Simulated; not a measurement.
## SnGeF: geometry relaxation (part 1 of 3)

The run: geometry relaxation of SnGeF (slab, 3 atoms in the cell). Method and program: DFT PBE+D3(BJ), scalar-relativistic, plane waves, PAW, PAW set soft_1, spin-polarised.

The input holds or restrains some coordinates. Forces given for the steps count only the free coordinates. Figures and captions count atoms from 1; the log counts them from 0 in places.

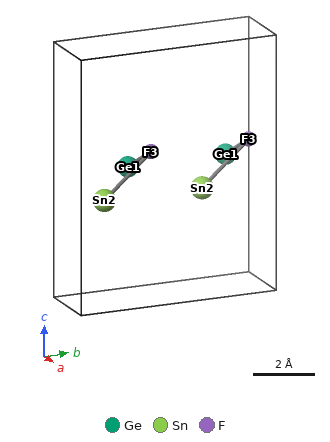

*The input geometry (ball-and-stick view of the 1 × 2 repeat of the cell, with the vacuum cut short, seen slightly off an axis; atoms are numbered from 1 in the order of the input). An atom can appear more than once, as a periodic image.*

Input file
```yaml
crystal:
  lattice:
    - [4.3384063333, 0.0, 0.0]
    - [-2.1692031666, 3.7571700966, 0.0]
    - [0.0, 0.0, 16.2770937216]
  atoms:
    - { symbol: Ge, position: [0.3333333333, 0.6666666667, 0.2934856679] }
    - { symbol: Sn, position: [0.6666666667, 0.3333333333, 0.2457441155] }
    - { symbol: F, position: [0.7777777778, 0.7777777778, 0.3386063775], spin: 1.0 }
basis:
  ecutwfc: 420
kpoints:
  mp_grid: { grid: [6, 6, 1] }
hamiltonian:
  xc: pbe
  pseudopotentials: { kind: paw, paw: { folder: soft_1 } }
  dispersion: d3bj
scf:
  occupations: { method: gaussian, width: 0.05 }
output:
  forces: true
  eigenvalues: true
  populations: true
  write_density: true
  write_potential: true
  elf: true
  volumetric_format: npy
magnetization:
  spin_polarized: true
relax:
  adjacent_minimum: "off"
  f_tol: 0.025
  max_steps: 16
  constraints: [{ sites: [0, 1] }, { sites: [2], fix: xy }]
efield:
  axis: 3
  dipole_correction: true
  ramp_width: 0.04
```

Launched with:
```bash
dft run input.yaml --threads 1 --pin off --max-ram 3072MiB --backend cpu --events-out ev --progress --plain --runs-dir out
```

The program's output
```
Engine: dft, x86_64-unknown-linux-gnu
Pseudopotentials: kind: paw
Pseudopotential: Ge, paw, valence charge 14, recommended cutoff 420 eV (normal), [file]
Pseudopotential: Sn, paw, valence charge 14, recommended cutoff 420 eV (normal), [file]
Pseudopotential: F, paw, valence charge 7, recommended cutoff 420 eV (normal), [file]
Functional definition: PBE
  parameter kappa = 0.804
  parameter beta = 0.06672455060314922
  exchange = pbe_x(kappa = kappa, mu = beta*pi^2/3)
  correlation = pbe_c(beta = beta)
Crystal: 3 atoms, lattice volume = 265.319 Å³
Basis set: ecut = 420 eV, 5185 PW (Γ), exchange–correlation on 60×60×240 points (8 copies of the dense FFT grid, shifted against one another)
Bands: 22, of which v1, the nominal top of the filled ones, is band 18 counted from 1 (17 counted from 0)
Symmetry: 1 space group operations
k-points: 20 of 36 (time reversal used)
Non-local potential: Ge, projectors of the file, l = 0: 2, l = 1: 2, l = 2: 3, l = 3: 1
Non-local potential: Sn, projectors of the file, l = 0: 2, l = 1: 2, l = 2: 2, l = 3: 1
Non-local potential: F, projectors of the file, l = 0: 2, l = 1: 2, l = 2: 1
PAW form: soft (Blöchl's): semilocal exchange-correlation on the pseudo side does not see the compensation charge
PAW one-centre angular grid: Ge, 590 points (default); XC on 64 Gauss nodes
PAW one-centre angular grid: Sn, 590 points (default); XC on 64 Gauss nodes
PAW one-centre angular grid: F, 110 points (default); XC on 64 Gauss nodes
Initial density: superposition of atomic densities (neutral atoms: chi_scale 0, normalization atom)
Starting moments: Σ|m| = 1 μB on 1 of 3 sites
Initial wavefunctions: pseudopotential atomic-orbital guess
Functional: x = pbe(κ = 0.804, μ = 0.2195149727645171), c = pbe(β = 0.06672455060314922)
SCF iter   1: F=—  HF=-11126.448716 eV  |F-HF|=—  |Δ(HF+E_count)|=         —  Δρ=3.68e-2 (↑9.00e-3 ↓3.68e-2)  dr2=3.18e0  dr2_m=1.04e0  M=0.167 μB ∫|m|=0.240 μB  β_m=0.30  ethr=3.10e-3  p=-0.000 e·Å  D=-3.48e-7 V/Å  ΔV_dip=0.00 eV  dr2_dipole=7.65e-2  V_vac-E_F(+/−)=5.61/5.61 eV  ⟨swp⟩=7.2  Hψ=4723  notcnv=0
efield: sawtooth ramp at fractional position 0.7722 (placed from the atoms, in the widest stretch of the axis that holds none; the zero of the levels goes with the place), width 0.0400; the density the first Hamiltonian is built on has a dipole p = -0.000 e·Å; the dipole correction subtracts the counter field D = -3.48e-7 V/Å, which shifts the + side's vacuum level by +0.00 eV against the − side's; the planar-averaged density in the ramp window peaks in size at 1.5e-6 e/Å³
preconditioner: auto → LDOS  [metal: Δε(μ)=0.033 eV  Ē_g=9.718 eV  σ=0.050 eV  W_gap=0.33  n_scr=40 (ndim 8)  ℏωp=8.2 eV  f_vac=0.689  D(μ)=2.30/eV (n_scr^D=6)]
spin=Collinear: LDOS preconditioning applied to the charge; magnetization (m = ρ↑ − ρ↓) channel mixes plain (no charge-response kernel on spin).
SCF iter   2: F=—  HF=-11126.189061 eV  |F-HF|=—  |Δ(HF+E_count)|=   2.60e-1  Δρ=2.62e-2 (↑6.35e-3 ↓2.62e-2)  dr2=1.76e0  dr2_m=5.33e-1  M=0.146 μB ∫|m|=0.205 μB  β_m=0.30  ethr=3.10e-3  p=-0.005 e·Å  D=-3.11e-3 V/Å  ΔV_dip=0.05 eV  dr2_dipole=6.23e-2  V_vac-E_F(+/−)=5.34/5.29 eV  ⟨swp⟩=2.0  Hψ=1439  notcnv=0  defer=11  κ⁻¹=1.0e0(r=1)
SCF iter   3: F=—  HF=-11125.794598 eV  |F-HF|=—  |Δ(HF+E_count)|=   3.94e-1  Δρ=1.21e-2 (↑1.08e-2 ↓1.21e-2)  dr2=2.01e-1  dr2_m=2.57e-1  M=0.199 μB ∫|m|=0.239 μB  β_m=0.30  ethr=3.10e-3  p=-0.025 e·Å  D=-1.70e-2 V/Å  ΔV_dip=0.28 eV  dr2_dipole=1.54e-2  V_vac-E_F(+/−)=4.74/4.46 eV  ⟨swp⟩=4.0  Hψ=1985  notcnv=0  defer=11  κ⁻¹=5.7e-3(r=2)
SCF iter   4: F=—  HF=-11125.883665 eV  |F-HF|=—  |Δ(HF+E_count)|=   8.91e-2  Δρ=9.66e-3 (↑5.91e-3 ↓9.66e-3)  dr2=5.87e-2  dr2_m=1.40e-1  M=0.201 μB ∫|m|=0.232 μB  β_m=0.30  ethr=5.75e-4  p=-0.042 e·Å  D=-2.89e-2 V/Å  ΔV_dip=0.47 eV  dr2_dipole=2.82e-3  V_vac-E_F(+/−)=4.75/4.28 eV  ⟨swp⟩=2.4  Hψ=1597  notcnv=0  defer=9  κ⁻¹=4.0e-4(r=3)
SCF iter   5: F=—  HF=-11125.905993 eV  |F-HF|=—  |Δ(HF+E_count)|=   2.23e-2  Δρ=6.11e-3 (↑5.46e-3 ↓6.11e-3)  dr2=1.16e-2  dr2_m=7.71e-2  M=0.204 μB ∫|m|=0.227 μB  β_m=0.30  ethr=1.68e-4  p=-0.050 e·Å  D=-3.42e-2 V/Å  ΔV_dip=0.56 eV  dr2_dipole=2.10e-4  V_vac-E_F(+/−)=4.68/4.12 eV  ⟨swp⟩=2.6  Hψ=1239  notcnv=0  defer=9  κ⁻¹=4.0e-4(r=4)
SCF iter   6: F=—  HF=-11125.931777 eV  |F-HF|=—  |Δ(HF+E_count)|=   2.58e-2  Δρ=4.77e-3 (↑3.81e-3 ↓4.77e-3)  dr2=3.46e-3  dr2_m=4.46e-2  M=0.190 μB ∫|m|=0.208 μB  β_m=0.30  ethr=3.30e-5  p=-0.053 e·Å  D=-3.59e-2 V/Å  ΔV_dip=0.58 eV  dr2_dipole=2.09e-4  V_vac-E_F(+/−)=4.77/4.18 eV  ⟨swp⟩=3.2  Hψ=1532  notcnv=0  defer=9  κ⁻¹=2.7e-5(r=5)
SCF iter   7: F=—  HF=-11125.937397 eV  |F-HF|=—  |Δ(HF+E_count)|=   5.62e-3  Δρ=3.44e-3 (↑3.06e-3 ↓3.44e-3)  dr2=8.58e-4  dr2_m=2.56e-2  M=0.186 μB ∫|m|=0.201 μB  β_m=0.89  ethr=9.88e-6  p=-0.055 e·Å  D=-3.73e-2 V/Å  ΔV_dip=0.61 eV  dr2_dipole=3.30e-5  V_vac-E_F(+/−)=4.77/4.16 eV  ⟨swp⟩=2.0  Hψ=1173  notcnv=0  defer=9
Mixer restart at iter 7: flushing history
spin-set hold released at iteration 7 (site moments contracting): the magnetisation degrees of freedom join the quasi-Newton model from the next iteration; the mixer history was flushed
SCF iter   8: F=—  HF=-11125.942327 eV  |F-HF|=—  |Δ(HF+E_count)|=   4.93e-3  Δρ=8.97e-4 (↑6.00e-4 ↓8.97e-4)  dr2=5.94e-4  dr2_m=1.30e-3  M=0.184 μB ∫|m|=0.193 μB  β_m=0.35  ethr=2.45e-6  p=-0.055 e·Å  D=-3.75e-2 V/Å  ΔV_dip=0.61 eV  dr2_dipole=2.71e-5  V_vac-E_F(+/−)=4.78/4.17 eV  ⟨swp⟩=2.0  Hψ=1688  notcnv=0  defer=9
density mixer auto → msr1: a metal under ldos (density of states about μ 0.90 of a free-electron gas's, 40 screened modes)
SCF iter   9: F=—  HF=-11125.943954 eV  |F-HF|=—  |Δ(HF+E_count)|=   1.63e-3  Δρ=1.99e-4 (↑1.62e-4 ↓1.99e-4)  dr2=3.38e-4  dr2_m=3.11e-5  M=0.180 μB ∫|m|=0.186 μB  β_m=0.68  ethr=1.70e-6  p=-0.055 e·Å  D=-3.77e-2 V/Å  ΔV_dip=0.61 eV  dr2_dipole=1.68e-5  V_vac-E_F(+/−)=4.79/4.18 eV  ⟨swp⟩=2.0  Hψ=1242  notcnv=0  defer=9
SCF iter  10: F=—  HF=-11125.945962 eV  |F-HF|=—  |Δ(HF+E_count)|=   2.01e-3  Δρ=1.02e-4 (↑8.08e-5 ↓1.02e-4)  dr2=5.70e-5  dr2_m=9.01e-6  M=0.168 μB ∫|m|=0.170 μB  β_m=0.84  ethr=9.64e-7  p=-0.056 e·Å  D=-3.82e-2 V/Å  ΔV_dip=0.62 eV  dr2_dipole=2.32e-6  V_vac-E_F(+/−)=4.81/4.19 eV  ⟨swp⟩=2.2  Hψ=1741  notcnv=0  defer=9
SCF iter  11: F=—  HF=-11125.946002 eV  |F-HF|=—  |Δ(HF+E_count)|=   4.03e-5  Δρ=5.44e-5 (↑4.57e-5 ↓5.44e-5)  dr2=1.82e-5  dr2_m=2.21e-6  M=0.162 μB ∫|m|=0.164 μB  β_m=0.92  ethr=1.63e-7  p=-0.056 e·Å  D=-3.82e-2 V/Å  ΔV_dip=0.62 eV  dr2_dipole=7.52e-7  V_vac-E_F(+/−)=4.82/4.20 eV  ⟨swp⟩=2.1  Hψ=1085  notcnv=0  defer=9
SCF iter  12: F=—  HF=-11125.946033 eV  |F-HF|=—  |Δ(HF+E_count)|=   3.13e-5  Δρ=2.26e-5 (↑2.19e-5 ↓2.26e-5)  dr2=2.92e-6  dr2_m=4.42e-7  M=0.155 μB ∫|m|=0.157 μB  β_m=0.93  ethr=4.46e-8  p=-0.056 e·Å  D=-3.83e-2 V/Å  ΔV_dip=0.62 eV  dr2_dipole=1.29e-9  V_vac-E_F(+/−)=4.82/4.20 eV  ⟨swp⟩=17.9  Hψ=8509  notcnv=0
SCF iter  13: F=—  HF=-11125.946039 eV  |F-HF|=—  |Δ(HF+E_count)|=   5.26e-6  Δρ=1.13e-5 (↑9.03e-6 ↓1.13e-5)  dr2=6.48e-7  dr2_m=1.29e-7  M=0.153 μB ∫|m|=0.155 μB  β_m=0.91  ethr=8.35e-9  p=-0.056 e·Å  D=-3.83e-2 V/Å  ΔV_dip=0.62 eV  dr2_dipole=3.71e-9  V_vac-E_F(+/−)=4.82/4.20 eV  ⟨swp⟩=14.8  Hψ=7630  notcnv=0
SCF iter  14: F=—  HF=-11125.946040 eV  |F-HF|=—  |Δ(HF+E_count)|=   1.55e-6  Δρ=5.15e-6 (↑5.15e-6 ↓4.60e-6)  dr2=2.12e-7  dr2_m=3.57e-8  M=0.151 μB ∫|m|=0.153 μB  β_m=0.95  ethr=1.85e-9  p=-0.056 e·Å  D=-3.84e-2 V/Å  ΔV_dip=0.62 eV  dr2_dipole=1.86e-8  V_vac-E_F(+/−)=4.82/4.20 eV  ⟨swp⟩=13.6  Hψ=7197  notcnv=0
SCF iter  15: F=—  HF=-11125.946040 eV  |F-HF|=—  |Δ(HF+E_count)|=   3.84e-8  Δρ=3.37e-6 (↑3.15e-6 ↓3.37e-6)  dr2=5.48e-8  dr2_m=1.69e-8  M=0.151 μB ∫|m|=0.153 μB  β_m=0.94  ethr=6.06e-10  p=-0.056 e·Å  D=-3.83e-2 V/Å  ΔV_dip=0.62 eV  dr2_dipole=1.61e-9  V_vac-E_F(+/−)=4.82/4.20 eV  ⟨swp⟩=11.5  Hψ=6645  notcnv=0
SCF iter  16: F=-11125.946040 eV  HF=-11125.946040 eV  |F-HF|=5.72e-8  |Δ(HF+E_count)|=   1.86e-7  Δρ=1.39e-6 (↑1.39e-6 ↓1.11e-6)  dr2=6.44e-9  dr2_m=2.55e-9  M=0.150 μB ∫|m|=0.152 μB  ethr=1.57e-10  p=-0.056 e·Å  D=-3.83e-2 V/Å  ΔV_dip=0.62 eV  dr2_dipole=4.61e-10  V_vac-E_F(+/−)=4.82/4.20 eV  ⟨swp⟩=11.2  Hψ=6449  notcnv=0
SCF 1 converged in 16 iterations: F = -11125.946040 eV  dr2 = 6.44e-9
  greatest PAW one-centre occupation: 0.999 electrons in one spin orbital (limit 2), on the Ge atom at site 0 (counted from 0), in its partial waves of l = 2
relax step   1: F+E_penalty+E_count = -11125.94604050 eV  Δ(F+E_penalty+E_count) = +0.000e0 eV  max|allowed force component| = 1.841e0 eV/Å  Δτ_max = 0.0000 Å  (16 SCF iters, dr2 threshold 1.56e-5 eV, accepted)
Initial density: handed on by an earlier stage of this run
Starting moments: Σ|m| = 1 μB on 1 of 3 sites; this step starts from the density that it was given
Initial wavefunctions: those handed on with the density
iter 1 solved again at ethr=3.58e-4 eV; its pass at ethr=3.10e-3 eV (dr2=1.25e-1 eV) is discarded
```

Cost: a run of the PBE+D3(BJ) relaxation behind this (3 atoms in its input) took 6.1 min of wall time on one thread of Arm Neoverse N1, with a peak memory of 0.56 GiB. The host was shared with other jobs. The program was a development build.
